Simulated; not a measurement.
**NdTe: density-of-states calculation**

System: NdTe (2 atoms in the cell).
Method: DFT r2SCAN, scalar-relativistic, plane waves, PAW, no spin polarisation.

It belongs to a series of runs on one base structure; here: no spin, no U: the state that is screened. Figures and captions count atoms from 1; the log counts them from 0 in places.

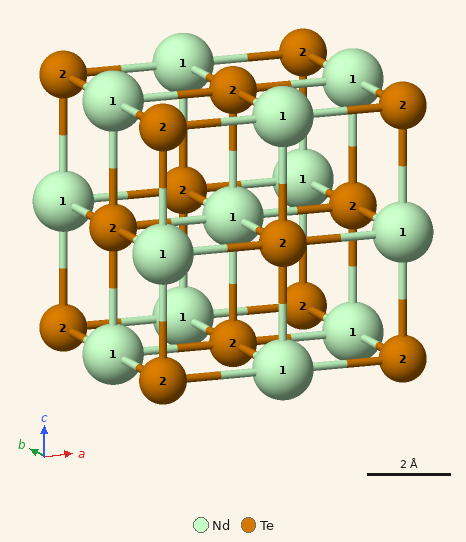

Figure 1. The input geometry (ball-and-stick view of the cell 4 times as large as that of the calculation, set on its symmetry axes, seen slightly off an axis; atoms are numbered from 1 in the order of the input). Near neighbours in the crystal (not all of them lie inside the picture): Nd has 6 Te at 3.14 Å; Te has 6 Nd at 3.14 Å.

### The input
```yaml
crystal:
  lattice:
    - [0.0, 3.1409989114, 3.1409989114]
    - [3.1409989114, 0.0, 3.1409989114]
    - [3.1409989114, 3.1409989114, 0.0]
  atoms:
    - { symbol: Nd, position: [0.5, 0.5, 0.5] }
    - { symbol: Te, position: [0.0, 0.0, 0.0] }
basis:
  ecutwfc: 500
  ecutrho_ratio: 4
kpoints:
  mp_grid: { grid: [6, 6, 6] }
hamiltonian:
  xc: r2scan
scf:
  occupations: { method: gaussian, width: 0.05 }
  n_extra_bands: 19
output:
  forces: true
  stress: true
  eigenvalues: true
  populations: true
  hubbard: { sites: [{ species: Nd, l: f }] }
  dos: { projected: true, de: 0.02 }
  write_density: true
  write_potential: true
  elf: true
  volumetric_format: npy
```

Run on 4 threads of INTEL XEON PLATINUM @ 2.10GHz (Emerald Rapids), 24 GiB of memory available, shared host.

Run as:
```bash
dft run input.yaml --threads 4 --pin off --max-ram 6144MiB --backend cpu --events-out ev --progress --plain --runs-dir out
```

### The program's output
```
Nd: projections on atomic orbitals take those of the free atom [Kr 4d10] 4f4 5s2 5p6 5d0 6s2, of charge +0.00 (hamiltonian.pseudopotentials.projection_atoms); the dataset's partial waves leave at most 1.1e-3 of an orbital's norm unspanned inside its sphere
scf.n_extra_bands = 19 over 15 filled bands (N_el = 30.0): the run solves 34 bands
Engine: dft, x86_64-unknown-linux-gnu
Pseudopotentials: kind: paw
Pseudopotential: Nd, paw, valence charge 14, recommended cutoff 500 eV (meta_gga), Nd.paw
Pseudopotential: Te, paw, valence charge 16, recommended cutoff 500 eV (meta_gga), Te.paw
Functional definition: r2SCAN
  parameter k0 = 0.174
  parameter k1 = 0.065
  parameter a1 = 4.9479
  exchange = r2scan_x(k0 = k0, k1 = k1, a1 = a1)
  correlation = r2scan_c
Crystal: 2 atoms, lattice volume = 61.977 Å³
Basis set: ecut = 500 eV, 1591 PW (Γ), exchange–correlation on 144×144×144 points (64 copies of the dense FFT grid, shifted against one another)
Bands: 34, of which v1, the nominal top of the filled ones, is band 15 counted from 1 (14 counted from 0)
Symmetry: 48 space group operations
Space group: Fm-3m (ITA 225), of the structure as read, at distance tolerance 4.0e-5 Å
k-points: 16 of 216
Non-local potential: Nd, projectors of the file, l = 0: 3, l = 1: 2, l = 2: 2, l = 3: 3
Non-local potential: Te, projectors of the file, l = 0: 2, l = 1: 2, l = 2: 2, l = 3: 2
PAW form: soft (Blöchl's): semilocal exchange-correlation on the pseudo side does not see the compensation charge
PAW frozen core: Nd, regenerated for the run's functional (the file was generated under x = pbe(κ = 0.804, μ = 0.2195149727645171), c = pbe(β = 0.06672455060314922))
PAW frozen core: Te, regenerated for the run's functional (the file was generated under x = pbe(κ = 0.804, μ = 0.2195149727645171), c = pbe(β = 0.06672455060314922))
PAW one-centre angular grid: Nd, 2702 points (default); XC on 224 Gauss nodes
PAW one-centre angular grid: Te, 590 points (default); XC on 160 Gauss nodes
Initial density: superposition of atomic densities (chi_scale 0.1, normalization cell, long waves kept (reshape's long-wave potential 0.00 eV rms))
Initial wavefunctions: pseudopotential atomic-orbital guess
Functional: x = r2scan, c = r2scan; τ floored in thin density (d = 2e-4 eV/Å³)
SCF iter   1: F=—  HF=-14341.828565 eV  |F-HF|=—  |Δ(HF+E_count)|=         —  Δρ=3.89e-2  dr2=1.98e0  dr2_τ=2.73e-2  ethr=3.10e-3  ⟨swp⟩=5.4  Hψ=2588  notcnv=0  defer=40
preconditioner: auto → Kerker (q_TF=auto, 2.418 Å⁻¹)  [metal: Δε(μ)=0.004 eV  Ē_g=15.102 eV  σ=0.050 eV  W_gap=0.04  n_scr=14 (ndim 8)  ℏωp=20.0 eV  f_vac=0.000  D(μ)=85.13/eV (n_scr^D=4110)]
SCF iter   2: F=—  HF=-14340.527600 eV  |F-HF|=—  |Δ(HF+E_count)|=    1.30e0  Δρ=2.14e-2  dr2=5.82e-1  dr2_τ=4.19e-3  ethr=3.10e-3  ⟨swp⟩=2.8  Hψ=872  notcnv=0  defer=124
SCF iter   3: F=—  HF=-14339.916229 eV  |F-HF|=—  |Δ(HF+E_count)|=   6.11e-1  Δρ=6.62e-3  dr2=5.01e-2  dr2_τ=2.89e-4  ethr=1.94e-3  ⟨swp⟩=2.8  Hψ=804  notcnv=0  defer=124
SCF iter   4: F=—  HF=-14339.846737 eV  |F-HF|=—  |Δ(HF+E_count)|=   6.95e-2  Δρ=2.26e-3  dr2=3.14e-3  dr2_τ=5.48e-4  ethr=1.67e-4  ⟨swp⟩=2.9  Hψ=1095  notcnv=0  defer=123
SCF iter   5: F=—  HF=-14339.844752 eV  |F-HF|=—  |Δ(HF+E_count)|=         —  Δρ=2.88e-2  dr2=8.93e-2  dr2_τ=1.66e-2  ethr=1.05e-5  ⟨swp⟩=2.2  Hψ=791  notcnv=0  defer=123
Mixer restart at iter 5: flushing history
SCF iter   6: F=—  HF=-14340.473045 eV  |F-HF|=—  |Δ(HF+E_count)|=   6.28e-1  Δρ=7.48e-3  dr2=9.63e-3  dr2_τ=1.09e-3  ethr=1.05e-5  ⟨swp⟩=3.0  Hψ=1021  notcnv=0  defer=123
SCF iter   7: F=—  HF=-14340.508418 eV  |F-HF|=—  |Δ(HF+E_count)|=   3.54e-2  Δρ=2.18e-3  dr2=3.88e-3  dr2_τ=1.17e-5  ethr=1.05e-5  ⟨swp⟩=2.0  Hψ=973  notcnv=0  defer=123
SCF iter   8: F=—  HF=-14340.500625 eV  |F-HF|=—  |Δ(HF+E_count)|=   7.79e-3  Δρ=8.72e-4  dr2=7.41e-4  dr2_τ=5.63e-5  ethr=1.05e-5  ⟨swp⟩=2.0  Hψ=1022  notcnv=0  defer=144
SCF iter   9: F=—  HF=-14340.500551 eV  |F-HF|=—  |Δ(HF+E_count)|=         —  Δρ=2.30e-4  dr2=5.82e-5  dr2_τ=5.54e-7  ethr=2.47e-6  ⟨swp⟩=2.0  Hψ=813  notcnv=0  defer=148
Mixer restart at iter 9: flushing history
SCF iter  10: F=—  HF=-14340.500576 eV  |F-HF|=—  |Δ(HF+E_count)|=   2.53e-5  Δρ=1.28e-4  dr2=1.80e-5  dr2_τ=1.58e-7  ethr=1.94e-7  ⟨swp⟩=1.6  Hψ=573  notcnv=0  defer=148
SCF iter  11: F=—  HF=-14340.500592 eV  |F-HF|=—  |Δ(HF+E_count)|=   1.59e-5  Δρ=5.80e-5  dr2=1.87e-6  dr2_τ=7.53e-9  ethr=6.01e-8  ⟨swp⟩=2.0  Hψ=616  notcnv=0  defer=148
SCF iter  12: F=—  HF=-14340.500586 eV  |F-HF|=—  |Δ(HF+E_count)|=   5.87e-6  Δρ=2.09e-5  dr2=3.36e-7  dr2_τ=2.99e-8  ethr=6.22e-9  ⟨swp⟩=2.0  Hψ=803  notcnv=0  defer=148
SCF iter  13: F=—  HF=-14340.500585 eV  |F-HF|=—  |Δ(HF+E_count)|=   1.32e-6  Δρ=1.04e-5  dr2=7.91e-8  dr2_τ=3.00e-10  ethr=1.12e-9  ⟨swp⟩=2.0  Hψ=751  notcnv=0  defer=148
SCF iter  14: F=-14340.500584 eV  HF=-14340.500584 eV  |F-HF|=1.01e-8  |Δ(HF+E_count)|=   2.74e-7  Δρ=5.00e-6  dr2=1.60e-8  dr2_τ=1.98e-10  ethr=2.64e-10  ⟨swp⟩=13.8  Hψ=4288  notcnv=0
SCF 1 converged in 14 iterations: F = -14340.500584 eV  dr2 = 1.60e-8
  greatest PAW one-centre occupation: 0.997 electrons in one spin orbital (limit 2), on the Te atom at site 1 (counted from 0), in its partial waves of l = 2
Symmetry: 12 space group operations
k-points: 32 of 216
SCF iter   1: F=-14338.710040 eV  HF=-14341.828566 eV  |F-HF|=3.12e0  |Δ(HF+E_count)|=         —  Δρ=3.89e-2  dr2=1.98e0  dr2_τ=2.73e-2  ethr=3.10e-3  ⟨swp⟩=5.4  Hψ=5204  notcnv=0  defer=84
SCF iter   2: F=-14339.551179 eV  HF=-14340.527480 eV  |F-HF|=9.76e-1  |Δ(HF+E_count)|=    1.30e0  Δρ=2.14e-2  dr2=5.82e-1  dr2_τ=4.20e-3  ethr=3.10e-3  ⟨swp⟩=2.8  Hψ=1709  notcnv=0  defer=246
SCF iter   3: F=-14339.814265 eV  HF=-14339.916779 eV  |F-HF|=1.03e-1  |Δ(HF+E_count)|=   6.11e-1  Δρ=6.64e-3  dr2=5.04e-2  dr2_τ=2.86e-4  ethr=1.94e-3  ⟨swp⟩=2.8  Hψ=1624  notcnv=0  defer=246
SCF iter   4: F=-14339.837979 eV  HF=-14339.846700 eV  |F-HF|=8.72e-3  |Δ(HF+E_count)|=   7.01e-2  Δρ=2.26e-3  dr2=3.13e-3  dr2_τ=5.48e-4  ethr=1.68e-4  ⟨swp⟩=3.0  Hψ=2219  notcnv=0  defer=245
SCF iter   5: F=-14340.552675 eV  HF=-14339.844753 eV  |F-HF|=7.08e-1  |Δ(HF+E_count)|=         —  Δρ=2.81e-2  dr2=8.12e-2  dr2_τ=1.81e-2  ethr=1.04e-5  ⟨swp⟩=2.1  Hψ=1558  notcnv=0  defer=245
Mixer restart at iter 5: flushing history
iteration 5: the lowest order of the open f orbitals that was found in this iteration's bands is taken; the next order that was found lies 16 meV over it there
SCF iter   6: F=-14340.566916 eV  HF=-14340.544100 eV  |F-HF|=2.28e-2  |Δ(HF+E_count)|=   6.99e-1  Δρ=7.22e-3  dr2=8.10e-3  dr2_τ=1.19e-3  ethr=1.04e-5  ⟨swp⟩=2.9  Hψ=2042  notcnv=0  defer=245
SCF iter   7: F=-14340.566975 eV  HF=-14340.578807 eV  |F-HF|=1.18e-2  |Δ(HF+E_count)|=   3.47e-2  Δρ=2.19e-3  dr2=3.67e-3  dr2_τ=8.31e-6  ethr=1.04e-5  ⟨swp⟩=2.0  Hψ=1938  notcnv=0  defer=246
SCF iter   8: F=-14340.568816 eV  HF=-14340.569896 eV  |F-HF|=1.08e-3  |Δ(HF+E_count)|=   8.91e-3  Δρ=8.52e-4  dr2=6.78e-4  dr2_τ=5.57e-5  ethr=1.04e-5  ⟨swp⟩=2.0  Hψ=1973  notcnv=0  defer=257
SCF iter   9: F=-14340.568976 eV  HF=-14340.568967 eV  |F-HF|=9.11e-6  |Δ(HF+E_count)|=         —  Δρ=2.22e-4  dr2=5.46e-5  dr2_τ=7.03e-7  ethr=2.26e-6  ⟨swp⟩=2.0  Hψ=1696  notcnv=0  defer=259
Mixer restart at iter 9: flushing history
SCF iter  10: F=-14340.568989 eV  HF=-14340.568988 eV  |F-HF|=1.01e-7  |Δ(HF+E_count)|=   2.15e-5  Δρ=1.25e-4  dr2=1.49e-5  dr2_τ=4.58e-7  ethr=1.82e-7  ⟨swp⟩=2.5  Hψ=1526  notcnv=0  defer=260
SCF iter  11: F=-14340.568990 eV  HF=-14340.568992 eV  |F-HF|=1.61e-6  |Δ(HF+E_count)|=   3.37e-6  Δρ=5.55e-5  dr2=3.08e-6  dr2_τ=2.40e-7  ethr=4.98e-8  ⟨swp⟩=2.0  Hψ=1600  notcnv=0  defer=261
SCF iter  12: F=-14340.568993 eV  HF=-14340.568996 eV  |F-HF|=3.13e-6  |Δ(HF+E_count)|=   4.06e-6  Δρ=3.13e-5  dr2=6.85e-7  dr2_τ=1.83e-9  ethr=1.03e-8  ⟨swp⟩=2.0  Hψ=1600  notcnv=0  defer=261
SCF iter  13: F=-14340.568993 eV  HF=-14340.568994 eV  |F-HF|=5.45e-7  |Δ(HF+E_count)|=   2.22e-6  Δρ=1.31e-5  dr2=1.39e-7  dr2_τ=2.80e-9  ethr=2.28e-9  ⟨swp⟩=2.0  Hψ=1577  notcnv=0  defer=261
SCF iter  14: F=-14340.568993 eV  HF=-14340.568993 eV  |F-HF|=1.98e-8  |Δ(HF+E_count)|=   4.32e-7  Δρ=3.15e-6  dr2=7.24e-9  dr2_τ=7.12e-11  ethr=4.63e-10  ⟨swp⟩=2.0  Hψ=1589  notcnv=0  defer=261
SCF iter  15: F=-14340.568993 eV  HF=-14340.568993 eV  |F-HF|=9.46e-9  |Δ(HF+E_count)|=   1.43e-8  Δρ=5.07e-6  dr2=9.92e-9  dr2_τ=9.31e-11  ethr=2.41e-11  ⟨swp⟩=13.2  Hψ=8465  notcnv=0
SCF 2 converged in 15 iterations: F = -14340.568993 eV  dr2 = 9.92e-9
SCF converged after 15 iterations
Free energy (F): -14340.568993 eV
Harris-Foulkes:  -14340.568993 eV  (|F-HF|=9.46e-9)
Internal energy: -14340.528432 eV  (E = F + TS)
E sigma→0 (E₀):  -14340.548712 eV
Entropy (-TS):   -0.040562 eV (-20.281 meV/atom)
Fermi energy:    12.438925 eV
--- Per-component energies (eV) ---
  E_band       = -253.140795
  E_kinetic    = 539.992064
  E_local      = -1925.120586  (includes V_loc(G=0)·N_el)
  E_nonlocal   = -258.228336
  E_hartree    = 1080.828946
  E_xc         = -332.892024
  E_vxc        = -381.886271  (∫ρ·V_xc dr)
  E_paw        = -10510.868666  (= ΣΔE_a)
  E_vpaw       = -410.232698  (= ΣTr[D̂ρ^β])
  E_aug_tail   = -0.000038  (compensation charges beyond the density's cutoff)
  E_vtau       = 20.679248  (kinetic-family band-sum trace: ∫τ·v_τ [+ j·A + Jᵃ·Aᵃ] dr)
  E_ewald      = -2934.665716
  E_core_change = 0.425924  (= ΣΔE_core)
  E_smearing   = -0.040562  (= −TS)
  E_closure    = 0.000000  (closes the sum)
  Σ components = -14340.568993   (vs F -14340.568993, Δ=0.00e0)
--- Forces (eV/Å), atoms counted from 1 ---
  atom   1  Nd     0.00000000     0.00000000     0.00000000
  atom   2  Te    -0.00000000     0.00000000    -0.00000000
  max |Σ_I F_I| component: 4.92e-29 eV/Å
--- Stress (GPa, compression-positive) ---
        1.981292      -0.487328       0.487328
       -0.487328       1.981292      -0.487328
        0.487328      -0.487328       1.981292
  P = ⅓ Tr σ = 1.9813 GPa (19.813 kbar)
--- Band table (eV; the first three rows and the last of 32) ---
  k-point 0: bands = ["-26.1361", "-25.8675", "-25.8675", "-25.8420", "-25.8420", "-25.8380", "-7.0637", "-7.0637", "-7.0223", "-0.5546", "10.0036", "10.0036", "10.0739", "12.3629", "12.8730", "12.8730", "12.9229", "12.9305", "12.9305", "13.4918", "13.6133", "13.6133", "13.7414", "13.7414", "13.8736", "14.9677", "18.7695", "24.5338", "24.5338", "24.5620", "25.4507", "25.4689", "25.4689", "28.6930"]
  k-point 1: bands = ["-26.1321", "-25.8676", "-25.8676", "-25.8419", "-25.8418", "-25.8378", "-7.1601", "-7.0651", "-7.0271", "-0.2781", "8.9658", "9.4750", "9.5075", "12.2699", "12.5130", "12.5510", "13.0455", "13.1992", "13.4474", "13.5471", "13.5768", "13.6811", "13.9368", "15.0632", "15.1154", "16.2816", "19.6595", "22.1960", "22.8713", "22.8782", "25.5019", "25.5075", "26.8512", "29.0668"]
  k-point 2: bands = ["-26.1243", "-25.8678", "-25.8678", "-25.8416", "-25.8414", "-25.8374", "-7.3448", "-7.0677", "-7.0306", "0.3162", "7.4466", "8.7288", "8.7426", "12.2494", "12.4476", "12.4587", "13.1918", "13.2944", "13.4738", "13.5850", "14.3270", "14.5587", "14.5734", "17.1731", "17.3277", "17.3317", "20.3788", "20.3854", "20.5409", "22.9724", "24.5024", "24.5080", "27.6483", "28.6851"]
  k-point 31: bands = ["-26.1545", "-25.8675", "-25.8413", "-25.8410", "-25.8370", "-25.8282", "-7.3086", "-7.1902", "-7.0890", "0.3429", "7.7165", "8.5508", "8.6614", "12.2999", "12.3761", "12.4404", "13.1766", "13.3585", "13.4417", "13.5634", "14.3527", "14.4664", "15.9127", "16.4711", "16.6223", "18.8020", "20.5356", "20.7785", "20.8976", "23.0141", "24.2707", "26.0130", "27.0191", "27.2306"]
--- Löwdin populations: 2 sites ---
  site symbol       q [e]
     0     Nd     14.1591
     1     Te     15.8009
  spilling = 0.001336 (of n_electrons = 30.000000)
--- Occupation matrices: 1 shell (Löwdin-built; ε = 2.00e-2, provisional) ---
  Nd0 f_4F: site group Oh (m-3m)
  Nd0 f_4F -      Tr n = 1.8006  λ = 0.011 0.015 0.015 0.026 0.545 0.595 0.595  [4× z(x2-y2) 0.21 (T2u 0.64) T2u(0.64) | xyz 0.78 (A2u 0.78) A2u(0.78) | 2× z3 0.26 (T1u 0.79) T1u(0.79)]
  Tr n, λ and their labels are of the run-group-symmetrised matrices; stabiliser: 24 of 96 elements of G0×{1,Θ} (closed), max defect 2.1e-15 at τ = 4.2e-3
```

### File populations.tsv
```
# site	symbol	l	j	q
# orbitals = lowdin
# n_electrons = 30.000000
# spilling = 0.001336
# projection_atom_Nd: [Kr 4d10] 4f4 5s2 5p6 5d0 6s2
0	Nd	0_5S	-	1.956221
0	Nd	0_6S	-	0.405390
0	Nd	1_5P	-	5.985841
0	Nd	2_5D	-	2.210481
0	Nd	3_4F	-	3.601124
1	Te	0_5S	-	1.523990
1	Te	1_5P	-	4.282598
1	Te	2_4D	-	9.994282
```

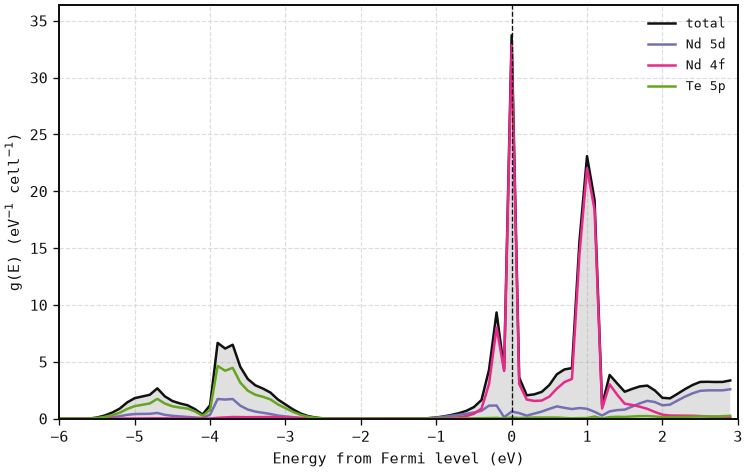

Figure 2. Density of states (projected on Löwdin-orthogonalised atomic shells), with energies from the Fermi level. There are states at the Fermi level: a metal at this level of theory.

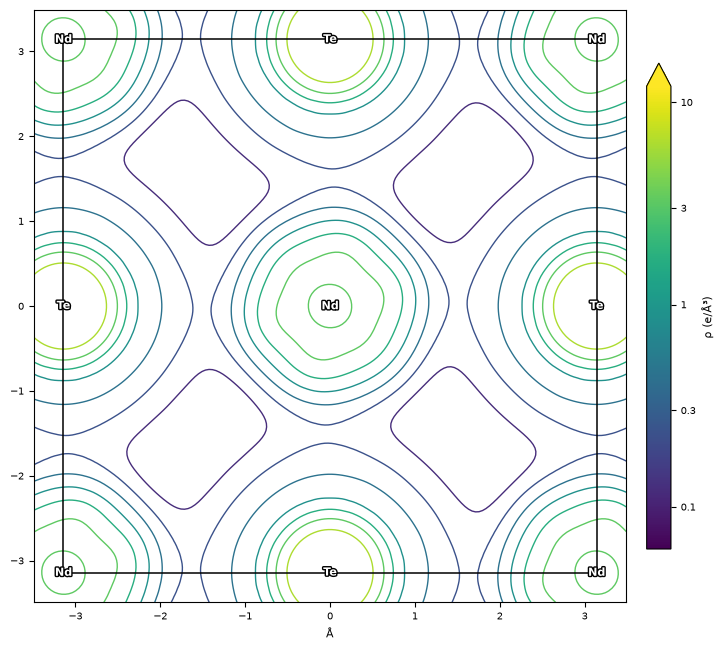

Figure 3. Valence pseudo-density on the (010) plane of the conventional cell. The plane passes through Nd and Te nuclei. Nd–Te (3.14 Å): ρ at the midpoint is about 0.22 e/Å³. Away from the nuclei the density in this plane falls to 0.06 e/Å³ at its lowest. Core electrons are frozen (PAW), so the fields are smoothed inside the atomic spheres.

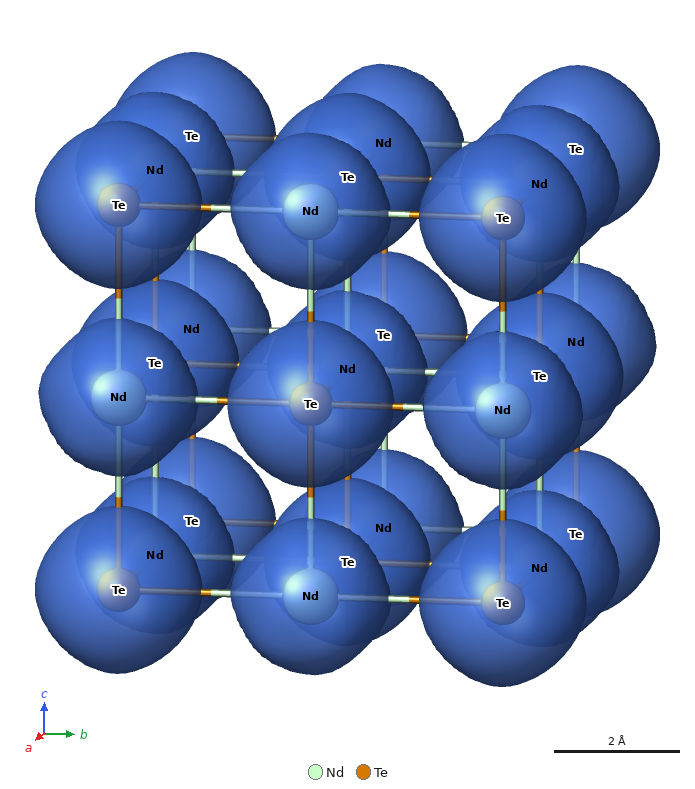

Figure 4. Isosurface of the valence electron density at 0.3 e/Å³ (blue), seen slightly off an axis. Sticks mark near contacts. The outline is the cell set on symmetry axes. At this value the density breaks into separate islands; it holds about 80 % of the electrons treated as valence (semicore included). It is pinched off along the Nd–Te (3.14 Å) contacts. On the grid the lowest density along these lines, outside the cores, is 0.22 e/Å³ (Nd–Te, 3.14 Å).

### Results in brief

```json
{"quantity": "outcome", "value": "converged"}
{"quantity": "space group (tolerance 0.01 Å)", "value": "Fm-3m (225)"}
{"quantity": "electrons treated", "value": "30"}
{"quantity": "free energy", "value": "−14340.5690 eV"}
{"quantity": "Fermi energy", "value": "12.439 eV"}
{"quantity": "gap on the k-point mesh", "value": "none (metallic)"}
{"quantity": "pressure", "value": "1.98 GPa"}
{"quantity": "largest force (length of the vector)", "value": "under 0.001 eV/Å"}
{"quantity": "wall time", "value": "8.3 s (CPU time 28 s)"}
{"quantity": "peak memory", "value": "0.63 GiB"}
```

The program warns: the search outside the symmetry group is no proof of a minimum. The f shell of Nd is treated without spin polarisation, U or localised f states, so volume, moduli and energies can differ much from those of the real material.
